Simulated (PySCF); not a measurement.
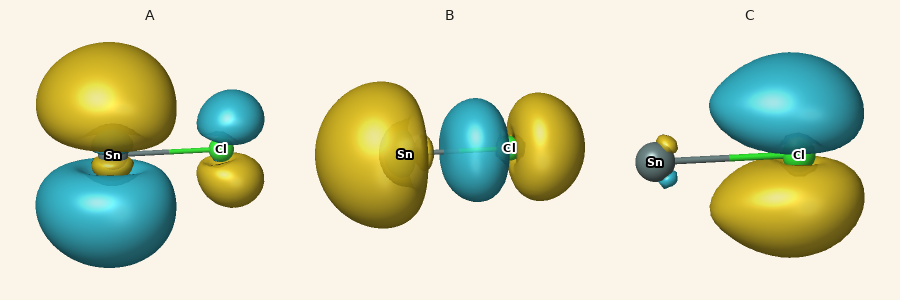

*SnCl (charge +1). Three frontier orbitals, each drawn at the value that holds 80 % of its norm (yellow and cyan are the two phases), in no order; of a degenerate pair one member is drawn.*

Core potentials replace the inner electrons of Sn.

All numbers below come from PBE0/def2-TZVPPD, non-relativistic Hamiltonian with scalar-relativistic core potentials where named, at a bond length of 2.268 Å (PySCF).

Name the orbitals and rank them from lowest to highest energy.

Orbital C: π, occupied, −15.23 eV; mainly on Cl (90 %).
Orbital B: σ, occupied, −15.10 eV; shared between the atoms (Sn 50 %, Cl 50 %).
Orbital A: π, empty, −9.03 eV; mainly on Sn (95 %).
